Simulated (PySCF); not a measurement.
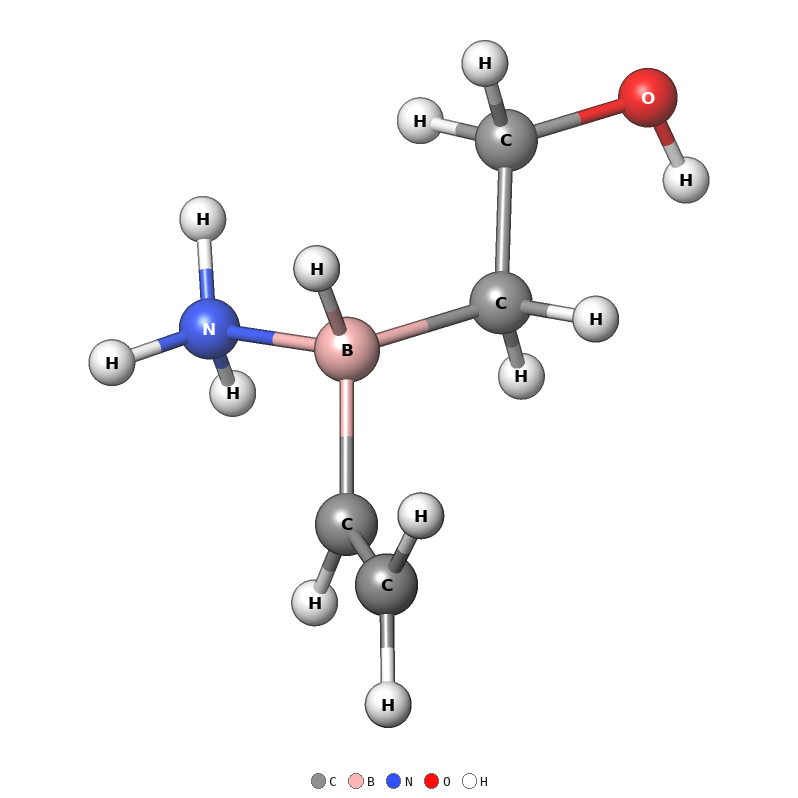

The geometry was computed by an optimisation with GFN2-xTB. No frequency run is at hand to confirm it as a minimum. Level of theory: CAM-B3LYP/def2-SVPD, gas phase (PySCF 2.14.0). Excitations: vertical, linear response.

What does the calculation give?

The species is C4H12BNO (`C=C[B@H-]([NH3+])CCO`).
- dipole moment: 5.61 D
- HOMO energy (Kohn–Sham orbital): −8.03 eV
- LUMO energy (Kohn–Sham orbital): 0.32 eV
- HOMO–LUMO gap: 8.34 eV
- mean static polarisability: 82.0 bohr³
- lowest vertical singlet excitation: 5.91 eV
- its oscillator strength: 0.021
- brightest of the 8 lowest singlets: 7.10 eV
- its oscillator strength: 0.16

The geometry is semi-empirical. Around B such bond lengths and angles can be off by a tenth of an ångström or more and by several degrees, and values that hang on the shape move with them.

The TDDFT CAM-B3LYP/def2-SVPD run behind this (19 atoms in its input) took 88 s (wall time) on one thread of Arm Neoverse V1, with a peak memory of 1.1 GiB. The host was shared with other jobs.
